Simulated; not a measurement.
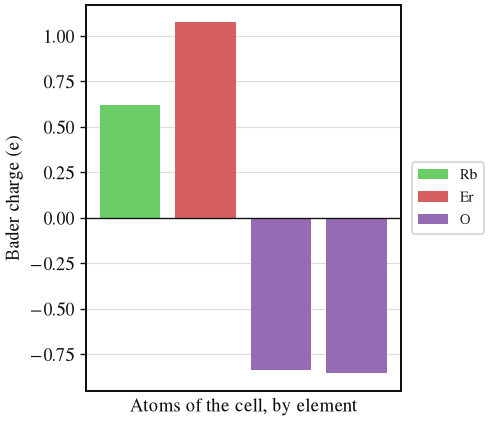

What does the plot show?

Bader charges of the atoms (positive: electrons lost). System: RbErO2 (amorphous cell), 4 atoms in the cell. Computed with an electronic-structure code: DFT with PBE, PAW plane waves, no spin polarisation, 5×5×4 k mesh, 420 eV cutoff.

The Bader charges are Er +1.08 e, Rb +0.62 e and O −0.85 e. Summed over the cell, Er gives up most (1.1 e) and O takes most (1.7 e).

The open f shell carries no moment in this run, so this isn't likely the ground state. The atoms aren't at rest in this cell (largest force 2.3 eV/Å), so the relaxed material can differ. Spin-orbit coupling is left out, which matters for Er.

The run behind this (4 atoms in its input) needed 49 s (wall time) on one thread (processor not recorded). The program was a development build.
